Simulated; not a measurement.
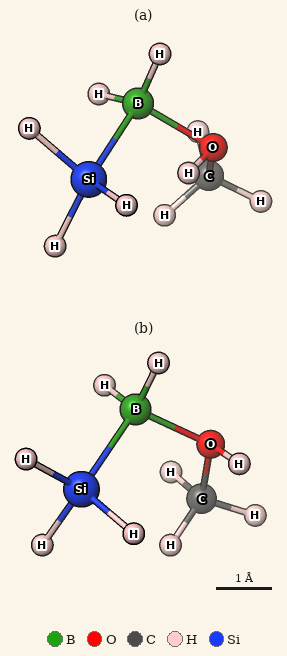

The structure of CH9BOSi (started from a transition state, displaced along its imaginary mode) before (top) and after (bottom) a relaxation, at one scale.

The picture is a ball-and-stick view, seen from a free direction.

All numbers below come from an electronic-structure code, RKS PBE0-D4/def2-TZVP.

Input
```yaml
crystal:
  periodic: [false, false, false]
  atoms:
    - {symbol: B, position_ang: [-0.870302, -0.219713, 0.545795]}
    - {symbol: O, position_ang: [0.571582, 0.550630, 0.940731]}
    - {symbol: C, position_ang: [0.803271, 1.802330, 0.253481]}
    - {symbol: H, position_ang: [-1.259630, -0.705831, 1.561622]}
    - {symbol: H, position_ang: [-1.533048, 0.544386, -0.089389]}
    - {symbol: H, position_ang: [0.695666, -0.129442, 0.435502]}
    - {symbol: Si, position_ang: [-0.259770, -1.727000, -0.724261]}
    - {symbol: H, position_ang: [1.747069, 2.209423, 0.613508]}
    - {symbol: H, position_ang: [-0.003907, 2.512775, 0.454378]}
    - {symbol: H, position_ang: [0.851440, 1.606470, -0.812790]}
    - {symbol: H, position_ang: [0.645312, -2.817409, -0.230748]}
    - {symbol: H, position_ang: [-1.631369, -2.271828, -0.858868]}
    - {symbol: H, position_ang: [0.243684, -1.354792, -2.088960]}
basis:
  gaussian: {orbitals: def2-TZVP}
hamiltonian: {xc: pbe0, dispersion: d4}
relax: {f_tol: 0.005, max_steps: 200}
```

Command:
```bash
dft run in.yaml --threads 4 --pin off --events-out ev --progress --plain --max-ram 9574MiB
```

Summarise the run.

The largest move after the best rigid fit is that of H6, 1.01 Å. Largest moves by element: H 1.01 Å, O 0.32 Å, C 0.31 Å, Si 0.29 Å, B 0.14 Å. Near-neighbour distances that change, for instance: H6–Si7 2.193 → 3.057 Å, B1–H6 1.572 → 2.144 Å, O2–H6 0.856 → 0.965 Å, B1–O2 1.682 → 1.637 Å. Among the angles between lasting bonds that change: B1–O2–H6 67.8° → 108.2°, B1–Si7–H12 92.9° → 112.3°, B1–Si7–H11 120.5° → 110.7°. After 19 geometry steps the energy has fallen by 1.272 eV. The largest force component goes from 7.7 to 0.0026 eV/Å. Cost: 57 s on 4 threads of Arm Neoverse V1 (shared host).
